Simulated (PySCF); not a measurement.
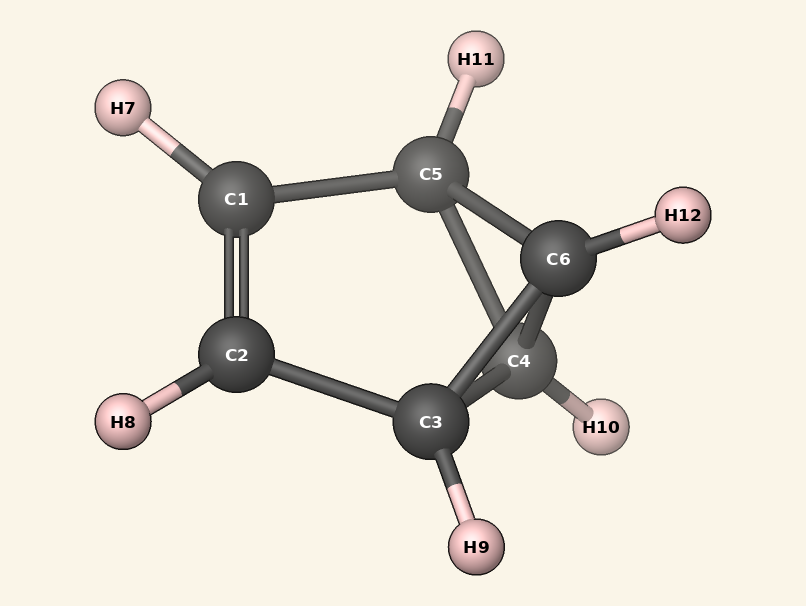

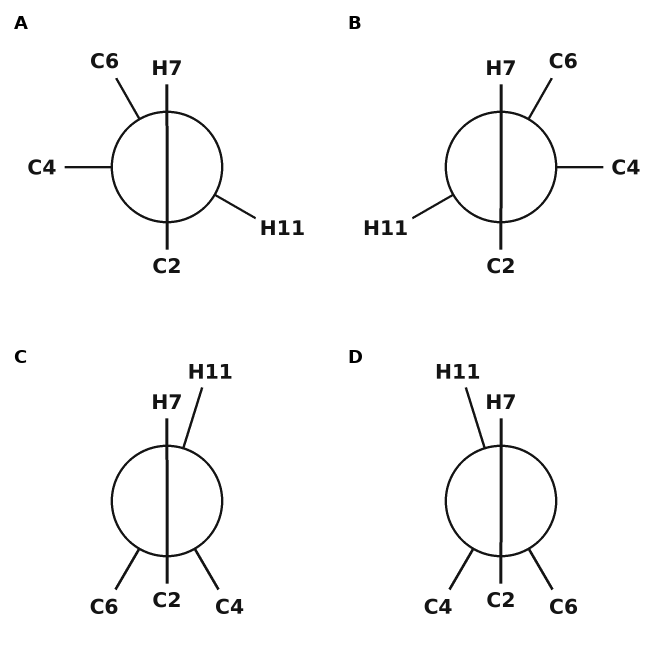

Depth is shown by fading: the farther an atom, the more it takes the colour of the background. Bonds that would overlap in a projection are set slightly apart. Computed geometry: PBE0-D3(BJ)/def2-SVP optimisation. No frequency run is at hand to confirm it as a minimum.

Which Newman projection shows the view along C1–C5, with C1 in front?

Answer. D. The torsion angle C2–C1–C5–C4 is 30°, synclinal (gauche).

Run time: the PBE0-D3(BJ)/def2-SVP geometry optimisation behind this (12 atoms in its input) needed 26 s of wall time on one thread (processor not recorded).
